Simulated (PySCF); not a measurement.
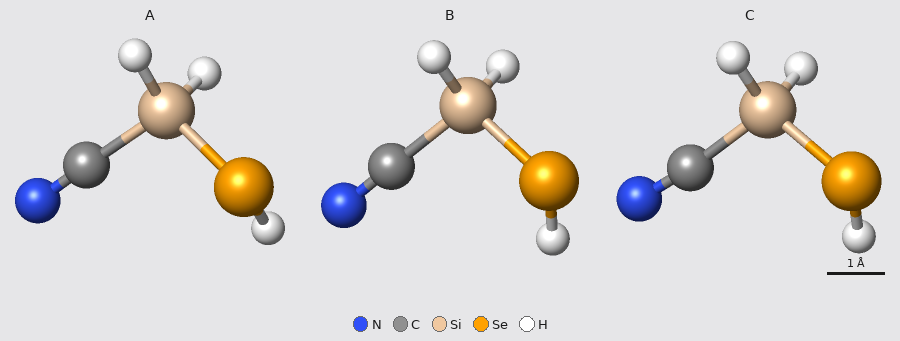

3 geometries from one relaxation of CH$_{3}$NSeSi, in shuffled order. Style: ball-and-stick. Shown at a tilt.

The start comes from GFN2-xTB. Its atoms were then displaced at random by about 0.01 Å.

Method: PBE0-D3(BJ)/def2-SVP geometry optimisation, gas phase in PySCF 2.14.0, density-fitted response routines. 

> Put them in the order of the run, from the start to the converged end.

B, C, A. They are steps 0, 2, 8, at +9.24 kJ/mol, +2.09 kJ/mol relative to the last. The atom that moves furthest after the best rigid fit is an H atom (0.34 Å). By element the largest moves are H 0.34 Å, Se 0.19 Å, N 0.14 Å, Si 0.10 Å, C 0.09 Å. Near-neighbour distances that change, for instance: Se–Si 2.234 → 2.267 Å, H–Se 1.442 → 1.472 Å, H–Si 1.460 → 1.485 Å, C–Si 1.879 → 1.859 Å. Bond angles that change, for instance: Si–Se–H 97.1° → 92.7°, H–Si–H 115.6° → 112.2°, C–Si–Se 107.6° → 110.6°. Groups turn about Se–Si by about 25°. The energy falls by 9.24 kJ/mol in 8 geometry steps. The run took 22 s on 1 thread of Arm Neoverse V2 (shared host).
